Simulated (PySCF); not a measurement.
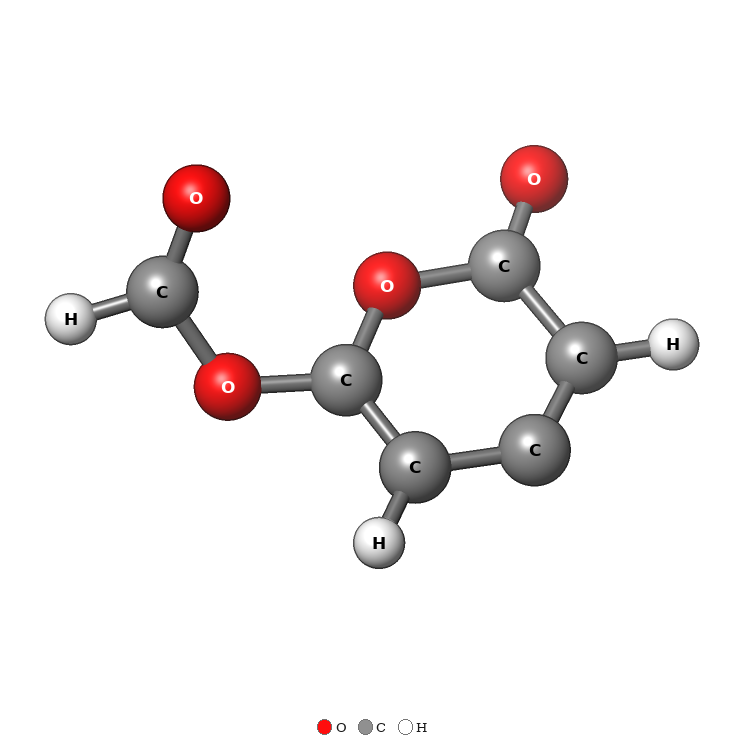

State: neutral, doublet. The computed structure is the end point of a GFN2-xTB optimisation. No frequency run is at hand to confirm it as a minimum. Level of theory: UKS B3LYP, pcH-1 on C H O, non-relativistic (PySCF 2.14.0).

Computed properties:

The species is C6H3O4 (`O=COc1c[c]cc(=O)o1`).
- ⟨S²⟩ of the determinant: 0.758
- isotropic g value: 2.00238

Time and hardware: the PySCF run behind this (13 atoms in its input) took 86 s (wall time) on one thread of Arm Neoverse V2, with a peak memory of 0.97 GiB. The host was shared with other jobs, which can slow a run.
